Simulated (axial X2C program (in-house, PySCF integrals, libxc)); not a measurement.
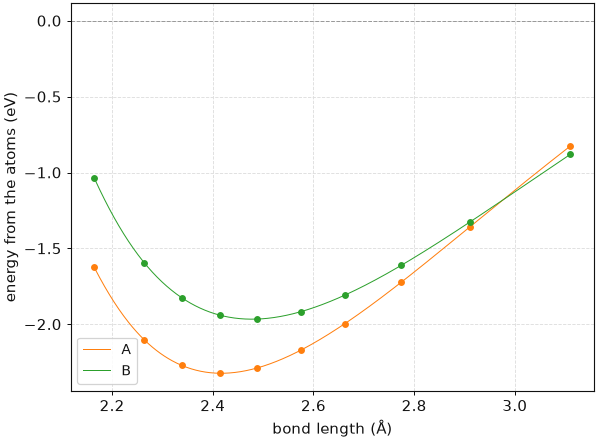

Energy from the atoms of AtCl without and with spin-orbit coupling, each for the lowest determinant of its search; each curve counts from its own atoms. Two-component run: Diatomic molecule, all-electron two-component X2C with atomic mean field, collinear spin, one determinant with the occupation by ω held, energies from the lowest atomic determinants, closed shells restricted. Computed with an in-house axial X2C program; basis dyall-cv3z and dyall-av3z; with the Gaunt term; method MP2; correlated electrons 14; virtual cutoff 25 Eh; Ω = 0. The other run uses one-electron spin-free X2C with complex orbitals, without the two-electron relativistic terms, so the difference isn't spin-orbit coupling alone; closed shells. Splines pass through the computed points, which are marked.

The curves are spin-free and two-component. Which is which?

Answer. A: spin-free (−1.63 eV at 2.16 Å); B: two-component (−1.04 eV at 2.16 Å).

Of two timed runs behind this (inputs of 2 atoms), the shorter took 5.9 s of wall time and the longer 9 s, on one thread of Intel Xeon Platinum 8488C (Sapphire Rapids). The hosts were shared, so the times are rough.
